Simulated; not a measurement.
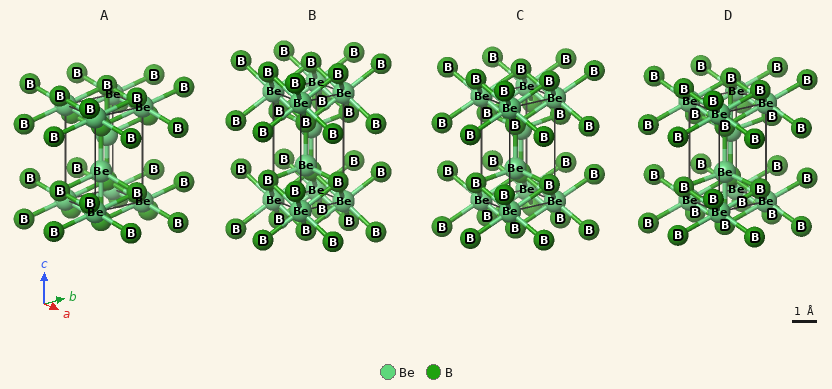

4 geometries from one relaxation of a crystal of Be$_{3}$B$_{2}$ (built on the A-type sesquioxide_164 type) (coarse preliminary run), in shuffled order. The picture is a ball-and-stick view of the cell of the calculation, seen slightly off an axis.

Case: A-type sesquioxide type (P-3m1, No. 164).

The calculation used an electronic-structure code, DFT PBE, scalar-relativistic, plane waves, PAW. Set-up: plane-wave cutoff 420 eV; k-point mesh 6 × 6 × 4; occupations gaussian; smearing width 0.1 eV; no spin polarisation; cell and atoms relaxed; force threshold 0.04 eV/Å; at most 70 steps.

Put them in the order of the run, from the start to the converged end.

B, C, D, A. They are steps 0, 1, 2, 9, at +341 meV per atom, +160 meV per atom, +31.7 meV per atom relative to the last. The largest moves relative to the cell, 0.29 Å, are those of B atoms. By element the largest moves are B 0.29 Å, Be 0.02 Å. Cell: a = b 2.959 → 3.254 Å (+10.0 %), c 4.604 → 4.035 Å (−12.4 %). Volume +6.0 %. Near-neighbour distances that change, for instance: B–Be 2.762 → 2.108 Å, B–B 2.830 → 2.342 Å, B–Be 1.782 → 2.008 Å, B–Be 1.841 → 1.926 Å. New near contacts form: B–Be (2.76 → 2.11 Å). Bond angles that change, for instance: B–Be–B 92.6° → 108.5°, B–Be–B 87.4° → 71.5°, B–Be–B 106.5° → 110.7°. The space group stays P-3m1 (No. 164). The energy falls by 341 meV per atom in 7 accepted moves (9 points after the start). The largest force component goes from 1.7 to 0.00069 eV/Å. Pressure: 31.83 GPa at the start and 0.01 GPa at the end. At 2 points the geometry stayed and the basis and grid were re-selected for the new cell (energy shift of 2.1 meV per atom at most each time). Cost: 10 s on 1 thread of Arm Neoverse V1, with other jobs on the host, peak memory 0.28 GiB.
